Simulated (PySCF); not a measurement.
## Run report: LaN₂H₆ (charge +3), single-point calculation

- system: LaN₂H₆, charge +3, multiplicity 4
- method: UKS BP86, La lcecp-1-SVP with ECP46, N def2-SVP, H def2-SVP; non-relativistic Hamiltonian with a scalar-relativistic core potential; density fitting (PySCF 2.14.0)

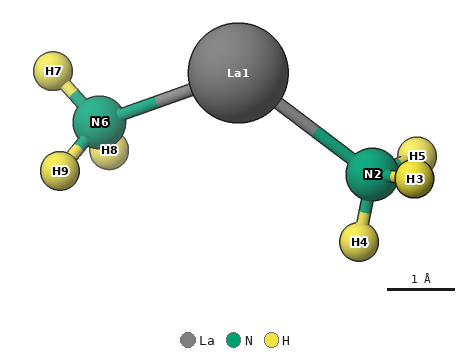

The structure as given in the input (ball-and-stick view, seen at a tilt; atoms are numbered from 1 in the order of the input). Sticks mark near contacts. Bond lengths as drawn: H–N 1.05 Å and La–N 2.53 Å.

**Outcome**

| quantity | value |
| --- | --- |
| outcome | refused by the program |
| hardware | 2 threads of Arm Neoverse V1, 24 GiB of memory available, shared host |

**Diagnosis**

Some settings of this run were drawn to be unusual or wrong. The program refused the input: “Electron number 28 and spin 3 are not consistent Note mol.spin = 2S = Nalpha - Nbeta, not 2S+1”

**Input**
```python
mol = gto.M(atom='''
La     1.16101    -0.11317     0.00012
N     -0.19940     0.01903     2.13182
H      0.28585     0.49473     2.93259
H     -1.11244     0.53334     2.07791
H     -0.47884    -0.90165     2.55250
N     -0.19919     0.01597    -2.13217
H      0.27280    -0.39098    -2.97754
H     -1.12622    -0.47553    -2.12759
H     -0.45303     0.98175    -2.45764''',
    basis={'La': 'lcecp-1-SVP', 'N': 'def2-SVP', 'H': 'def2-SVP'},
    ecp={'La': 'lcecp-1-SVP'},
    charge=3, spin=3)
mf = dft.UKS(mol, xc='B88,P86')
mf.grids.atom_grid = (50, 194)  # f atoms: at least (60, 302), unpruned
mf = mf.density_fit()  # La AutoAux, N def2-universal-JKFIT, H def2-universal-JKFIT
mf.conv_tol = 1e-08; mf.max_cycle = 81
mf.kernel(dm0)
```

The script is an equivalent of the set-up of the self-consistent field. The run itself was carried out by a driver, which started from the orbitals of the step before it where there was one and computed the further properties.

Launch command:
```bash
OMP_NUM_THREADS=2 python <driver script>
```

**Log**
```
RuntimeError: Electron number 28 and spin 3 are not consistent
Note mol.spin = 2S = Nalpha - Nbeta, not 2S+1
```
